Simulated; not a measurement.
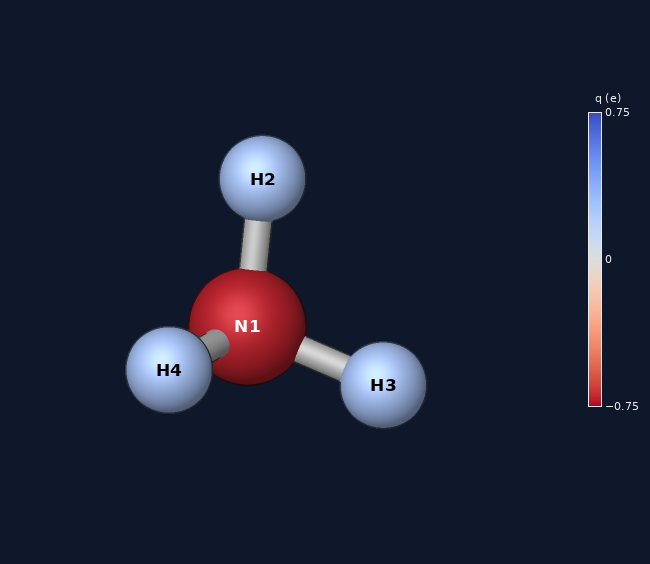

Atoms are coloured by their Mulliken charges. The geometry was computed by an optimisation with PBE0-D4/def2-TZVP. Properties computed with RKS PBE0-D4/def2-TZVP.

Give the Mulliken charges atom by atom.

```csv
atom,value (e)
N1,−0.70
H2,0.23
H3,0.23
H4,0.23
```

Mulliken values depend strongly on the basis set and can even reverse the polarity of a bond.

Timing: the PBE0-D4/def2-TZVP relaxation behind this (4 atoms in its input) took 0.8 s on 4 threads of Arm Neoverse V1. The host was shared, so the time is rough. The program was a development build.
